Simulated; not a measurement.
# C5H9BSi (SMILES BC1=CC=CC[SiH2]1): what the fields show

```xyz
16

C    -1.4918    0.1209    1.1105
C    -1.6501   -1.2067    1.4068
C    -1.8327   -2.3025    0.4668
C    -1.6378   -2.2312   -0.8687
C    -1.1422   -1.0324   -1.6128
B    -1.3915    1.1207    2.2700
Si   -1.5114    0.5897   -0.7015
H    -1.3586    0.7077    3.4111
H    -1.3495    2.3174    2.0812
H    -1.6736   -1.4937    2.4676
H    -2.1327   -3.2646    0.8920
H    -1.8114   -3.1436   -1.4518
H    -1.5171   -1.0318   -2.6481
H    -0.0413   -1.1183   -1.7038
H    -2.8468    1.1389   -1.1037
H    -0.4758    1.6130   -1.0373
```

Geometry: PBE0-D3(BJ)/def2-SVP.

The calculation used isolated molecule in a Gaussian basis; Kohn-Sham density functional theory, functional PBE0.

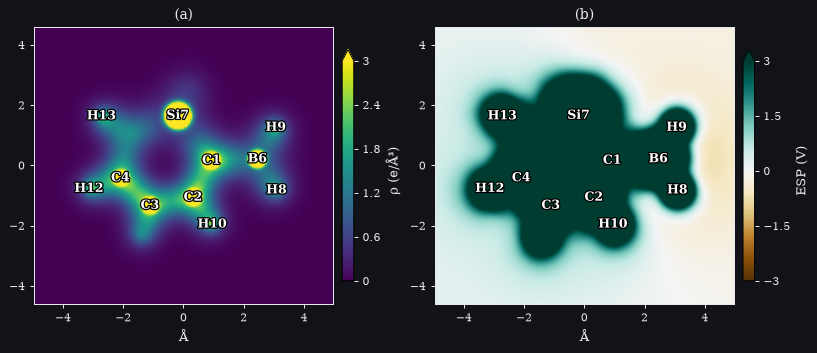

Figure 1. (a) electron density; (b) molecular electrostatic potential on the plane of atoms C2, C1 and B6.

What do the fields say about this system?

- Atoms in the plane: C, B, Si and H.
- C–C (1.35 Å): ρ is about 2.2 e/Å³ halfway.
- C–B (1.53 Å): ρ is about 1.5 e/Å³ halfway.
- C–Si (1.87 Å): ρ at the midpoint is about 0.96 e/Å³.
- C–H (1.10 Å): ρ at the midpoint is about 2 e/Å³.
- C–C (1.46 Å): ρ at the midpoint is about 1.9 e/Å³.
- In this plane, outside the dense part of the molecule, the potential is most negative (−0.7 V) near H8.

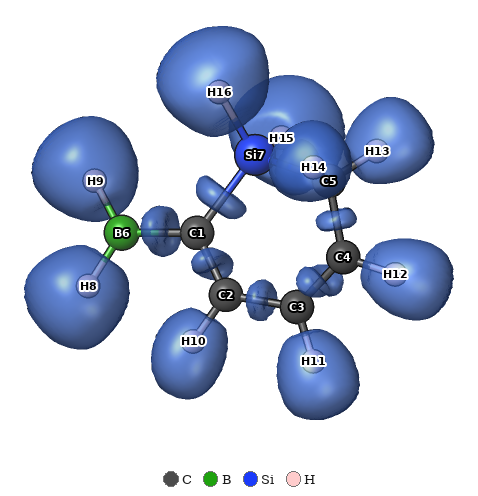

Figure 2. Isosurface of the ELF at 0.85 (blue), seen at a tilt. Only the valence region is drawn (cores and ρ < 0.01 e/Å³ removed).

Where are the electrons localised?

The ELF exceeds this value in one region between bonded B–C atoms (shared pairs), four regions between bonded C–C atoms (shared pairs), two regions between bonded C–Si atoms (shared pairs) and nine regions around hydrogen nuclei. Along the contacts the grid gives the following. C–C (1.35 Å): the ELF peaks at about 0.95 between the atoms (a covalent bond). C–B (1.53 Å): the ELF peaks at about 0.95 between the atoms: localised, covalent bonding.

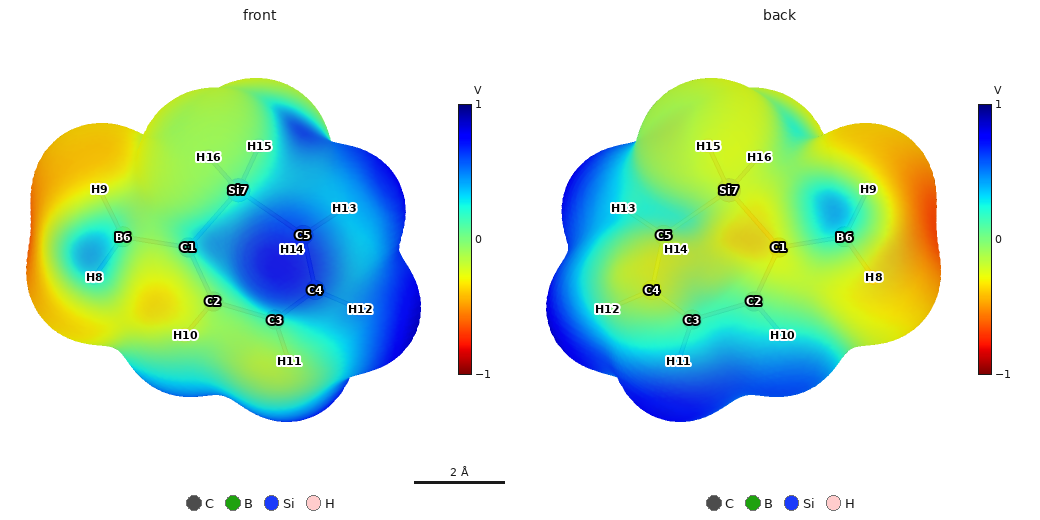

Figure 3. The electrostatic potential painted on the density surface at 0.001 e/bohr³, seen from the front and from behind; red is negative and blue positive.

Which sites attract a positive test charge, and which a negative one?

A positive charge is drawn to the negative regions and a negative charge to the positive ones. The most negative region (about −0.7 V) lies over H8, the most positive (about +0.8 V) over H12.

What dipole moment does the calculation give?

Its dipole moment is 2.78 D.

Cost: the run behind this (16 atoms in its input) took 5.4 s on 4 threads of Arm Neoverse V2. Command: `dft run input.yaml --threads 4 --pin off --max-ram 7830MiB --events-out events.jsonl --progress --plain --runs-dir runs`. The host was shared, so the time is rough. The program was a development build.
